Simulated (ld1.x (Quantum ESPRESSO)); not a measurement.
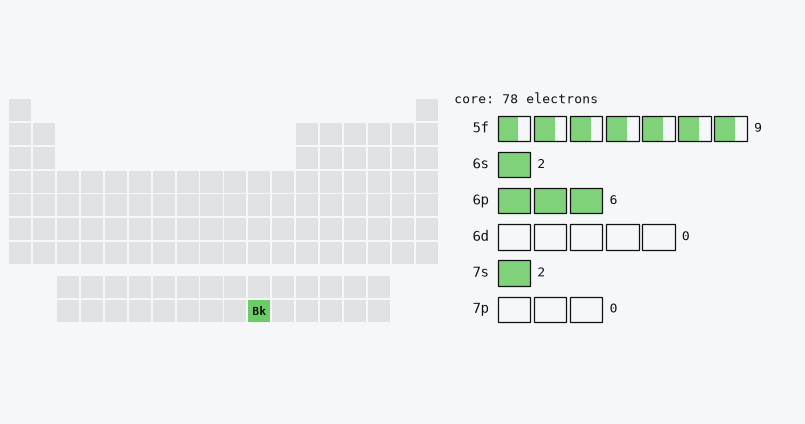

Left, the place of berkelium in the periodic table; right, the valence shells of the reference configuration: a box for each of the 2l + 1 orbitals, shaded by the share of the shell that is filled, with the electron count at the right.

## Pseudopotential generation: Bk (part 1 of 2)

Berkelium (Bk, Z = 97), core [Xe] 4f14 5d10, reference valence 5f9 6s2 6p6 6d0 7s2 7p0, valence charge 19. Computed at this level: PAW potential, PBE, scalar-relativistic, made with ld1.x (Quantum ESPRESSO) 7.5.

The program's output:
```
     Program LD1 v.7.5
     --------------------------- All-electron run ----------------------------

     Bk
     scalar relativistic calculation

     atomic number is 97.00
     dft =PBE   lsd =0 sic =0 latt =0  beta=0.20 tr2=1.0E-14
     Exchange-correlation= PBE
                           (   1   4   3   4   0   0   0)
     mesh =1295 r(mesh) =  99.51307 a.u. xmin = -7.00 dx = 0.01250
     1 Ry =  13.60569312 eV, c = 137.03599908

     n l     nl                  e(Ry)          e(Ha)          e(eV)
     1 0     1S 1( 2.00)     -9729.1672     -4864.5836   -132372.0630
     2 0     2S 1( 2.00)     -1856.8187      -928.4093    -25263.3051
     2 1     2P 1( 6.00)     -1509.5824      -754.7912    -20538.9146
     3 0     3S 1( 2.00)      -476.6300      -238.3150     -6484.8816
     3 1     3P 1( 6.00)      -381.5429      -190.7715     -5191.1561
     4 0     4S 1( 2.00)      -125.1025       -62.5513     -1702.1063
     4 1     4P 1( 6.00)       -94.1470       -47.0735     -1280.9357
     3 2     3D 1(10.00)      -306.3094      -153.1547     -4167.5518
     5 0     5S 1( 2.00)       -28.3484       -14.1742      -385.6994
     5 1     5P 1( 6.00)       -18.5469        -9.2734      -252.3429
     4 2     4D 1(10.00)       -65.5158       -32.7579      -891.3883
     6 0     6S 1( 2.00)        -4.0024        -2.0012       -54.4557
     5 2     5D 1(10.00)        -8.9213        -4.4607      -121.3809
     4 3     4F 1(14.00)       -36.0135       -18.0068      -489.9888
     6 1     6P 1( 6.00)        -1.7445        -0.8722       -23.7346
     5 3     5F 1( 9.00)        -0.2629        -0.1314        -3.5764
     6 2     6D 1( 0.00)        -0.0659        -0.0329        -0.8965
     7 0     7S 1( 2.00)        -0.2894        -0.1447        -3.9375
     7 1     7P 1( 0.00)        -0.0656        -0.0328        -0.8920

     final scf error:  7.5E-15 reached in  39 iterations

     Etot =  -64154.897339 Ry,  -32077.448670 Ha, -872871.845536 eV

     Ekin =   77495.309625 Ry,   38747.654812 Ha, 1054377.401228 eV
     Encl = -164298.351749 Ry,  -82149.175874 Ha,-2235392.954509 eV
     Eh   =   23688.564630 Ry,   11844.282315 Ha,  322299.340878 eV
     Exc  =   -1040.419845 Ry,    -520.209923 Ha,  -14155.633133 eV

     normalization and overlap integrals

     s(1S/1S) =  1.000000  <r> =   0.0126  <r2> =    0.0002  r(max) =   0.0074
     s(2S/2S) =  1.000000  <r> =   0.0528  <r2> =    0.0033  r(max) =   0.0445
     s(2P/2P) =  1.000000  <r> =   0.0500  <r2> =    0.0031  r(max) =   0.0388
     s(3S/3S) =  1.000000  <r> =   0.1363  <r2> =    0.0213  r(max) =   0.1256
     s(3P/3P) =  1.000000  <r> =   0.1419  <r2> =    0.0234  r(max) =   0.1304
     s(4S/4S) =  1.000000  <r> =   0.2935  <r2> =    0.0972  r(max) =   0.2795
     s(4P/4P) =  1.000000  <r> =   0.3188  <r2> =    0.1153  r(max) =   0.3013
     s(3D/3D) =  1.000000  <r> =   0.1295  <r2> =    0.0196  r(max) =   0.1068
     s(5S/5S) =  1.000000  <r> =   0.6007  <r2> =    0.4032  r(max) =   0.5771
     s(5P/5P) =  1.000000  <r> =   0.6797  <r2> =    0.5184  r(max) =   0.6378
     s(4D/4D) =  1.000000  <r> =   0.3298  <r2> =    0.1250  r(max) =   0.3051
     s(6S/6S) =  1.000000  <r> =   1.3278  <r2> =    1.9721  r(max) =   1.2066
     s(5D/5D) =  1.000000  <r> =   0.7893  <r2> =    0.7074  r(max) =   0.7138
     s(4F/4F) =  1.000000  <r> =   0.3214  <r2> =    0.1203  r(max) =   0.2626
     s(6P/6P) =  1.000000  <r> =   1.6866  <r2> =    3.2171  r(max) =   1.4737
     s(5F/5F) =  1.000000  <r> =   1.2498  <r2> =    1.9943  r(max) =   0.8939
     s(6D/6D) =  1.000000  <r> =   3.8943  <r2> =   19.4503  r(max) =   2.4298
     s(7S/7S) =  1.000000  <r> =   3.9847  <r2> =   18.0944  r(max) =   3.3211
     s(7P/7P) =  1.000000  <r> =   6.4087  <r2> =   47.6464  r(max) =   5.1438

     ------------------------ End of All-electron run ------------------------

     --------------------- Generating PAW atomic setup --------------------

      Generating local potential from pseudized AE potential:
      Matching radius rcloc =   2.1500
      Enforcing V''(0)=0 (lloc=-2)

      Local pseudo, rcloc= 2.171 Estimated cut-off energy=     6.91 Ry

      Computing core charge for nlcc:

       r > 0.91 : true rho core
      Core charge pseudized with two Bessel functions
      Integrated core pseudo-charge :  30.99
      Wfc-us  6S rcutus= 2.523  Estimated cut-off energy=     9.14 Ry
      Wfc-us  7S rcutus= 2.523  Estimated cut-off energy=    18.49 Ry
      Wfc-us  6P rcutus= 2.931  Estimated cut-off energy=    10.14 Ry
      Wfc-us  7P rcutus= 2.931  Estimated cut-off energy=    18.89 Ry
      Wfc-us  6D rcutus= 3.580  Estimated cut-off energy=     8.85 Ry
      Wfc-us  6D rcutus= 3.580  Estimated cut-off energy=    16.16 Ry
      Wfc-us  5F rcutus= 1.350  Estimated cut-off energy=    86.22 Ry
      Wfc-us  5F rcutus= 1.350  Estimated cut-off energy=   101.98 Ry

     Required augmentation: PSQ   radius:    3.600000

     Q pseudized with Bessel functions
     Expected ecutrho=     450.6689 due to l1=  3   l2=  3

     Estimated PAW energy =-1226.535260 Ryd

     The PAW screened D coefficients
    -0.42503     1.36906     0.00000     0.00000     0.00000     0.00000
     0.00000     0.00000
     1.36906     0.70660     0.00000     0.00000     0.00000     0.00000
     0.00000     0.00000
     0.00000     0.00000    -0.72930     0.28298     0.00000     0.00000
     0.00000     0.00000
     0.00000     0.00000     0.28298     0.02822     0.00000     0.00000
     0.00000     0.00000
     0.00000     0.00000     0.00000     0.00000    -0.01977     0.09655
     0.00000     0.00000
     0.00000     0.00000     0.00000     0.00000     0.09655    -0.13590
     0.00000     0.00000
     0.00000     0.00000     0.00000     0.00000     0.00000     0.00000
    -6.58931    -3.94498
     0.00000     0.00000     0.00000     0.00000     0.00000     0.00000
    -3.94498    -2.48801

     The PAW descreened D coefficients (US)
    -0.62960    -0.73517     0.00000     0.00000     0.00000     0.00000
     0.00000     0.00000
    -0.73517    -1.47722     0.00000     0.00000     0.00000     0.00000
     0.00000     0.00000
     0.00000     0.00000     1.82704    -0.42461     0.00000     0.00000
     0.00000     0.00000
     0.00000     0.00000    -0.42461    -1.02848     0.00000     0.00000
     0.00000     0.00000
     0.00000     0.00000     0.00000     0.00000     1.01232     0.59302
     0.00000     0.00000
     0.00000     0.00000     0.00000     0.00000     0.59302    -1.71110
     0.00000     0.00000
     0.00000     0.00000     0.00000     0.00000     0.00000     0.00000
    -4.80278    -2.65343
     0.00000     0.00000     0.00000     0.00000     0.00000     0.00000
    -2.65343    -1.61966

     ------------------- End of pseudopotential generation -------------------

     --------------------------- All-electron run ----------------------------

     Bk
     scalar relativistic calculation

     atomic number is 97.00
     dft = SLA  PW   PBX  PBC   lsd =0 sic =0 latt =0  beta=0.20 tr2=1.0E-14
     Exchange-correlation=  SLA  PW   PBX  PBC
                           (   1   4   3   4   0   0   0)
     mesh =1295 r(mesh) =  99.51307 a.u. xmin = -7.00 dx = 0.01250
     1 Ry =  13.60569312 eV, c = 137.03599908

     n l     nl                  e(Ry)          e(Ha)          e(eV)
     1 0     1S 1( 2.00)     -9729.1672     -4864.5836   -132372.0630
     2 0     2S 1( 2.00)     -1856.8187      -928.4093    -25263.3051
     2 1     2P 1( 6.00)     -1509.5824      -754.7912    -20538.9146
     3 0     3S 1( 2.00)      -476.6300      -238.3150     -6484.8816
     3 1     3P 1( 6.00)      -381.5429      -190.7715     -5191.1561
     4 0     4S 1( 2.00)      -125.1025       -62.5513     -1702.1063
     4 1     4P 1( 6.00)       -94.1470       -47.0735     -1280.9357
     3 2     3D 1(10.00)      -306.3094      -153.1547     -4167.5518
     5 0     5S 1( 2.00)       -28.3484       -14.1742      -385.6994
     5 1     5P 1( 6.00)       -18.5469        -9.2734      -252.3429
     4 2     4D 1(10.00)       -65.5158       -32.7579      -891.3883
     6 0     6S 1( 2.00)        -4.0024        -2.0012       -54.4557
     5 2     5D 1(10.00)        -8.9213        -4.4607      -121.3809
     4 3     4F 1(14.00)       -36.0135       -18.0068      -489.9888
     6 1     6P 1( 6.00)        -1.7445        -0.8722       -23.7346
     5 3     5F 1( 9.00)        -0.2629        -0.1314        -3.5764
     6 2     6D 1( 0.00)        -0.0659        -0.0329        -0.8965
     7 0     7S 1( 2.00)        -0.2894        -0.1447        -3.9375
     7 1     7P 1( 0.00)        -0.0656        -0.0328        -0.8920

     final scf error:  7.5E-15 reached in  39 iterations

     Etot =  -64154.897339 Ry,  -32077.448670 Ha, -872871.845536 eV

     Ekin =   77495.309625 Ry,   38747.654812 Ha, 1054377.401228 eV
     Encl = -164298.351749 Ry,  -82149.175874 Ha,-2235392.954509 eV
     Eh   =   23688.564630 Ry,   11844.282315 Ha,  322299.340878 eV
     Exc  =   -1040.419845 Ry,    -520.209923 Ha,  -14155.633133 eV

     normalization and overlap integrals

     s(1S/1S) =  1.000000  <r> =   0.0126  <r2> =    0.0002  r(max) =   0.0074
     s(2S/2S) =  1.000000  <r> =   0.0528  <r2> =    0.0033  r(max) =   0.0445
     s(2P/2P) =  1.000000  <r> =   0.0500  <r2> =    0.0031  r(max) =   0.0388
     s(3S/3S) =  1.000000  <r> =   0.1363  <r2> =    0.0213  r(max) =   0.1256
     s(3P/3P) =  1.000000  <r> =   0.1419  <r2> =    0.0234  r(max) =   0.1304
     s(4S/4S) =  1.000000  <r> =   0.2935  <r2> =    0.0972  r(max) =   0.2795
     s(4P/4P) =  1.000000  <r> =   0.3188  <r2> =    0.1153  r(max) =   0.3013
     s(3D/3D) =  1.000000  <r> =   0.1295  <r2> =    0.0196  r(max) =   0.1068
     s(5S/5S) =  1.000000  <r> =   0.6007  <r2> =    0.4032  r(max) =   0.5771
     s(5P/5P) =  1.000000  <r> =   0.6797  <r2> =    0.5184  r(max) =   0.6378
     s(4D/4D) =  1.000000  <r> =   0.3298  <r2> =    0.1250  r(max) =   0.3051
     s(6S/6S) =  1.000000  <r> =   1.3278  <r2> =    1.9721  r(max) =   1.2066
     s(5D/5D) =  1.000000  <r> =   0.7893  <r2> =    0.7074  r(max) =   0.7138
     s(4F/4F) =  1.000000  <r> =   0.3214  <r2> =    0.1203  r(max) =   0.2626
     s(6P/6P) =  1.000000  <r> =   1.6866  <r2> =    3.2171  r(max) =   1.4737
     s(5F/5F) =  1.000000  <r> =   1.2498  <r2> =    1.9943  r(max) =   0.8939
     s(6D/6D) =  1.000000  <r> =   3.8943  <r2> =   19.4503  r(max) =   2.4298
     s(7S/7S) =  1.000000  <r> =   3.9847  <r2> =   18.0944  r(max) =   3.3211
     s(7P/7P) =  1.000000  <r> =   6.4087  <r2> =   47.6464  r(max) =   5.1438

     ------------------------ End of All-electron run ------------------------

     Computing logarithmic derivative in   3.88281
     Computing logarithmic derivative in   3.88281
     Computing the partial wave expansion
     R is outside the sphere for l=    0 j= 0.00
     R is outside the sphere for l=    0 j= 0.00
     R is outside the sphere for l=    1 j= 0.00
     R is outside the sphere for l=    1 j= 0.00
     R is outside the sphere for l=    2 j= 0.00
     R is outside the sphere for l=    2 j= 0.00
     R is outside the sphere for l=    3 j= 0.00
     R is outside the sphere for l=    3 j= 0.00

     ---------------------- Testing the pseudopotential ----------------------

     Bk
     scalar relativistic calculation

     atomic number is 97.00   valence charge is 19.00
     dft = SLA  PW   PBX  PBC   lsd =0 sic =0 latt =0  beta=0.20 tr2=1.0E-14
     mesh =1295 r(mesh) =  99.51307 xmin = -7.00 dx = 0.01250

     n l     nl             e AE (Ry)        e PS (Ry)    De AE-PS (Ry)
     4 3     5F   1( 9.00)       -0.26286       -0.26277       -0.00009
     1 0     6S   1( 2.00)       -4.00242       -4.00235       -0.00007
     2 1     6P   1( 6.00)       -1.74446       -1.74438       -0.00009
     3 2     6D   1( 0.00)       -0.06589       -0.06586       -0.00003
     2 0     7S   1( 2.00)       -0.28940       -0.28939       -0.00001
     3 1     7P   1( 0.00)       -0.06556       -0.06557        0.00001

     eps = 6.3E-15  iter =  8

     Etot =  -64154.897339 Ry,  -32077.448670 Ha, -872871.845536 eV
     Etotps = -1226.535261 Ry,    -613.267631 Ha,  -16687.862367 eV

     Ekin =     451.421299 Ry,     225.710650 Ha,    6141.899664 eV
     Encl =    -843.726165 Ry,    -421.863082 Ha,  -11479.479280 eV
     Ehrt =     206.189637 Ry,     103.094818 Ha,    2805.352925 eV
     Ecxc =   -1040.420032 Ry,    -520.210016 Ha,  -14155.635676 eV
     (Ecc =    -106.083457 Ry,     -53.041729 Ha,   -1443.338967 eV)

     ---------------------- End of pseudopotential test ----------------------
```

Output of the test run (extracts):
```
     ---------------------- Testing the pseudopotential ----------------------

     Bk
     scalar relativistic calculation

     atomic number is 97.00   valence charge is 19.00
     dft =SLA  PW   PBX  PBC   lsd =0 sic =0 latt =0  beta=0.20 tr2=1.0E-14
     mesh =1295 r(mesh) =  99.51307 xmin = -7.00 dx = 0.01250

     n l     nl             e AE (Ry)        e PS (Ry)    De AE-PS (Ry)
     4 3     5F   1( 9.00)       -0.26286       -0.26277       -0.00009
     1 0     6S   1( 2.00)       -4.00242       -4.00235       -0.00007
     2 1     6P   1( 6.00)       -1.74446       -1.74438       -0.00009
     3 2     6D   1( 0.00)       -0.06589       -0.06586       -0.00003
     2 0     7S   1( 2.00)       -0.28940       -0.28939       -0.00001
     3 1     7P   1( 0.00)       -0.06556       -0.06557        0.00001

     eps = 6.3E-15  iter =  8

     Etot =  -64154.897340 Ry,  -32077.448670 Ha, -872871.845541 eV
     Etotps = -1226.535261 Ry,    -613.267631 Ha,  -16687.862367 eV

     Ekin =     451.421299 Ry,     225.710650 Ha,    6141.899664 eV
     Encl =    -843.726165 Ry,    -421.863082 Ha,  -11479.479280 eV
     Ehrt =     206.189637 Ry,     103.094818 Ha,    2805.352925 eV
     Ecxc =   -1040.420032 Ry,    -520.210016 Ha,  -14155.635676 eV
     (Ecc =    -106.083457 Ry,     -53.041729 Ha,   -1443.338967 eV)

     ---------------------- End of pseudopotential test ----------------------

     ---------------------- Testing the pseudopotential ----------------------

     Bk
     scalar relativistic calculation

     atomic number is 97.00   valence charge is 19.00
     dft =SLA  PW   PBX  PBC   lsd =0 sic =0 latt =0  beta=0.20 tr2=1.0E-14
     mesh =1295 r(mesh) =  99.51307 xmin = -7.00 dx = 0.01250

     n l     nl             e AE (Ry)        e PS (Ry)    De AE-PS (Ry)
     4 3     5F   1( 9.00)       -0.74165       -0.75234        0.01069  !
     1 0     6S   1( 2.00)       -4.48505       -4.49303        0.00798  !
     2 1     6P   1( 6.00)       -2.22645       -2.23674        0.01029  !
     3 2     6D   1( 0.00)       -0.48099       -0.48708        0.00609  !
     2 0     7S   1( 1.00)       -0.67954       -0.68116        0.00163
     3 1     7P   1( 0.00)       -0.37547       -0.38996        0.01449  !

     eps = 7.0E-15  iter = 23

     Etot =  -64154.417827 Ry,  -32077.208913 Ha, -872865.321438 eV
     Etotps = -1226.054492 Ry,    -613.027246 Ha,  -16681.321173 eV
     dEtot_ae =       0.479513 Ry
     dEtot_ps =       0.480769 Ry,   Delta E=      -0.001256 Ry

     Ekin =     452.489842 Ry,     226.244921 Ha,    6156.437928 eV
     Encl =    -835.601648 Ry,    -417.800824 Ha,  -11368.939599 eV
     Ehrt =     197.165911 Ry,      98.582955 Ha,    2682.578874 eV
     Ecxc =   -1040.108596 Ry,    -520.054298 Ha,  -14151.398376 eV
     (Ecc =    -106.083457 Ry,     -53.041729 Ha,   -1443.338967 eV)

     ---------------------- End of pseudopotential test ----------------------

     ---------------------- Testing the pseudopotential ----------------------

     Bk
     scalar relativistic calculation

     atomic number is 97.00   valence charge is 19.00
     dft =SLA  PW   PBX  PBC   lsd =0 sic =0 latt =0  beta=0.20 tr2=1.0E-14
     mesh =1295 r(mesh) =  99.51307 xmin = -7.00 dx = 0.01250

     n l     nl             e AE (Ry)        e PS (Ry)    De AE-PS (Ry)
     4 3     5F   1( 9.00)       -1.29426       -1.29638        0.00212
     1 0     6S   1( 2.00)       -5.04298       -5.04541        0.00243
     2 1     6P   1( 6.00)       -2.77996       -2.78097        0.00101
     3 2     6D   1( 0.00)       -0.96609       -0.96781        0.00173
     2 0     7S   1( 0.00)       -1.11628       -1.10953       -0.00674  !
     3 1     7P   1( 0.00)       -0.72619       -0.78706        0.06087  !

     eps = 4.4E-15  iter = 16

     Etot =  -64153.522672 Ry,  -32076.761336 Ha, -872853.142239 eV
     Etotps = -1225.159103 Ry,    -612.579552 Ha,  -16669.138784 eV
     dEtot_ae =       1.374667 Ry
     dEtot_ps =       1.376158 Ry,   Delta E=      -0.001491 Ry

     Ekin =     449.514169 Ry,     224.757084 Ha,    6115.951837 eV
     Encl =    -822.455303 Ry,    -411.227651 Ha,  -11190.074454 eV
     Ehrt =     187.589399 Ry,      93.794700 Ha,    2552.283800 eV
     Ecxc =   -1039.807369 Ry,    -519.903684 Ha,  -14147.299966 eV
     (Ecc =    -106.083457 Ry,     -53.041729 Ha,   -1443.338967 eV)

     ---------------------- End of pseudopotential test ----------------------

     ---------------------- Testing the pseudopotential ----------------------

     Bk
     scalar relativistic calculation

     atomic number is 97.00   valence charge is 19.00
     dft =SLA  PW   PBX  PBC   lsd =0 sic =0 latt =0  beta=0.20 tr2=1.0E-14
     mesh =1295 r(mesh) =  99.51307 xmin = -7.00 dx = 0.01250

     n l     nl             e AE (Ry)        e PS (Ry)    De AE-PS (Ry)
     4 3     5F   1( 8.00)       -2.33735       -2.37206        0.03471  !
     1 0     6S   1( 2.00)       -6.05964       -6.08698        0.02734  !
     2 1     6P   1( 6.00)       -3.71564       -3.72398        0.00834  !
     3 2     6D   1( 0.00)       -1.70854       -1.72767        0.01913  !
     2 0     7S   1( 0.00)       -1.73508       -2.07173        0.33665  !
     3 1     7P   1( 0.00)       -1.23174       -1.53411        0.30237  !

     eps = 3.0E-15  iter = 17

     Etot =  -64151.714468 Ry,  -32075.857234 Ha, -872828.540369 eV
     Etotps = -1223.336953 Ry,    -611.668476 Ha,  -16644.347163 eV
     dEtot_ae =       3.182871 Ry
     dEtot_ps =       3.198308 Ry,   Delta E=      -0.015437 Ry

     Ekin =     438.480638 Ry,     219.240319 Ha,    5965.833006 eV
     Encl =    -793.875461 Ry,    -396.937731 Ha,  -10801.225904 eV
     Ehrt =     170.425079 Ry,      85.212539 Ha,    2318.751325 eV
     Ecxc =   -1038.367209 Ry,    -519.183604 Ha,  -14127.705589 eV
     (Ecc =    -106.083457 Ry,     -53.041729 Ha,   -1443.338967 eV)

     ---------------------- End of pseudopotential test ----------------------

     ---------------------- Testing the pseudopotential ----------------------

     Bk
     scalar relativistic calculation

     atomic number is 97.00   valence charge is 19.00
     dft =SLA  PW   PBX  PBC   lsd =0 sic =0 latt =0  beta=0.20 tr2=1.0E-14
     mesh =1295 r(mesh) =  99.51307 xmin = -7.00 dx = 0.01250

     n l     nl             e AE (Ry)        e PS (Ry)    De AE-PS (Ry)
     4 3     5F   1( 9.00)       -1.10311       -1.56876        0.46565  !
     1 0     6S   1( 1.00)       -4.83969       -5.30873        0.46904  !
     2 1     6P   1( 6.00)       -2.52395       -2.96556        0.44161  !
     3 2     6D   1( 0.00)       -0.64000       -0.64000        0.00000
     2 0     7S   1( 2.00)       -0.78502       -0.45755       -0.32747  !
     3 1     7P   1( 0.00)       -0.43204       -0.56165        0.12961  !

     eps = 9.4E-15  iter = 31

     Etot =  -64150.493741 Ry,  -32075.246871 Ha, -872811.931531 eV
     Etotps = -1221.028713 Ry,    -610.514357 Ha,  -16612.941964 eV
     dEtot_ae =       4.403599 Ry
     dEtot_ps =       5.506548 Ry,   Delta E=      -1.102949 Ry

     Ekin =     435.222926 Ry,     217.611463 Ha,    5921.509570 eV
     Encl =    -800.739830 Ry,    -400.369915 Ha,  -10894.620402 eV
     Ehrt =     183.555786 Ry,      91.777893 Ha,    2497.403698 eV
     Ecxc =   -1039.067595 Ry,    -519.533797 Ha,  -14137.234830 eV
     (Ecc =    -106.083457 Ry,     -53.041729 Ha,   -1443.338967 eV)

     ---------------------- End of pseudopotential test ----------------------
```

(Continued in part 2.) Outcome of the run: generated, but the overlap operator is not positive, so unusable.

Time and hardware: the calculation behind this took 7.4 s of wall time on one thread (processor not recorded).
